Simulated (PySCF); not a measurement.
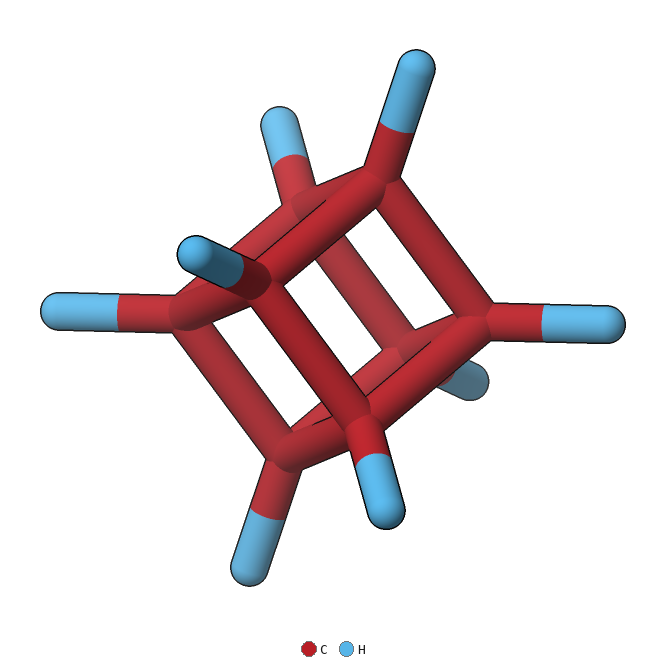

Computed geometry: GFN2-xTB optimisation. No frequency run is at hand to confirm it as a minimum. Method: B3LYP/pcJ-1, gas phase (PySCF 2.14.0).

What is the HOMO energy (Kohn–Sham orbital)?

Answer. −7.19 eV.

Estimate the HOMO–LUMO gap.

Answer. 8.38 eV.

The B3LYP/pcJ-1 indirect spin-spin coupling run behind this (16 atoms in its input) took 75 s of wall time on one thread (processor not recorded).
